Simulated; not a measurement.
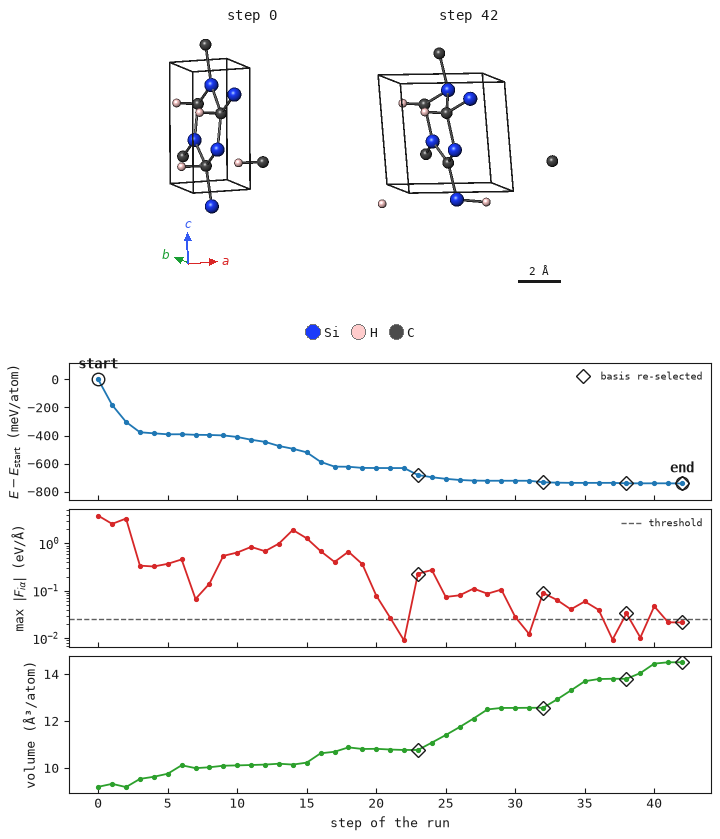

First and last geometry of a relaxation of solid SiHC (a generated structure, set up in P1) (coarse preliminary run), with the history of the run. A ball-and-stick model of the cell of the calculation, seen slightly off an axis.

Computed with DFT PBE, scalar-relativistic, plane waves, PAW. Set-up: plane-wave cutoff 420 eV; k-point mesh 8 × 6 × 4; occupations gaussian; smearing width 0.2 eV; no spin polarisation; cell and atoms relaxed; force threshold 0.025 eV/Å; at most 60 steps.

### What do the curves and the structures tell?

It converged. An H atom moves most relative to the cell: 1.79 Å along [−1 0 −2]. Largest moves by element: H 1.79 Å, C 0.73 Å, Si 0.33 Å. Cell: a 2.905 → 5.302 Å (+82.5 %), b 3.248 → 3.102 Å (−4.5 %), c 5.853 → 5.327 Å (−9.0 %), α 89.4° → 90.0°, β 89.4° → 96.8°, γ 89.3° → 89.9°. Volume +57.6 %. Among the contacts that change: C–H 1.339 → 3.818 Å, Si–Si 2.905 → 5.302 Å, H–Si 2.442 → 1.505 Å, C–Si 2.149 → 1.776 Å. New near contacts form, among them: H–Si (2.44 → 1.51 Å). Near contacts open, among them: C–H (1.34 → 3.82 Å). Among the angles between lasting bonds that change: Si–C–H 70.2° → 107.1°, Si–C–Si 134.8° → 111.8°, Si–C–H 86.2° → 108.5°. The space group (tolerance 0.01 Å) goes from P1 (No. 1) to Pm (No. 6). The energy falls by 742 meV per atom in 38 accepted moves (42 points after the start). Largest force component: 3.8 eV/Å at the start, 0.022 eV/Å at the end. Pressure: −1.47 GPa at the start and 0.03 GPa at the end. At 4 points the geometry stayed and the basis and grid were re-selected for the new cell (energy shift of 49.5 meV per atom at most each time).

The PBE cell relaxation behind this (6 atoms in its input) took 8.1 min on one thread of Intel Xeon at 2.7 GHz, with a peak memory of 0.51 GiB. Command: `dft run input.yaml --threads 1 --pin off --max-ram 2560MiB --backend cpu --events-out ev --progress --plain --runs-dir out`. The host was shared, and the program was a development build.
